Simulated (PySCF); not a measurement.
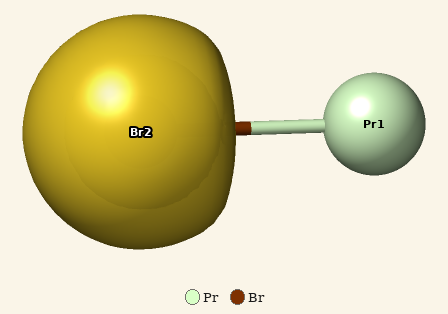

The picture shows: PrBr (quintet). Isosurface of the ELF at 0.75 (yellow), seen from one side. Core shells and regions of very low density are left out.

Theory: PySCF, PBE0/x2c-SVPall, spin-free X2C-1e, Gaussian nucleus, at a bond length of 2.751 Å.

**Identify the bonds, lone pairs and shells in this picture.**

The surface consists of one region wrapped around Br (its valence shell).

Values along some short contacts:
Pr–Br (2.75 Å): the ELF peaks at about 0.75 in the valence shell of Br, 1.0 Å from its nucleus, and is about 0.25 at the midpoint.
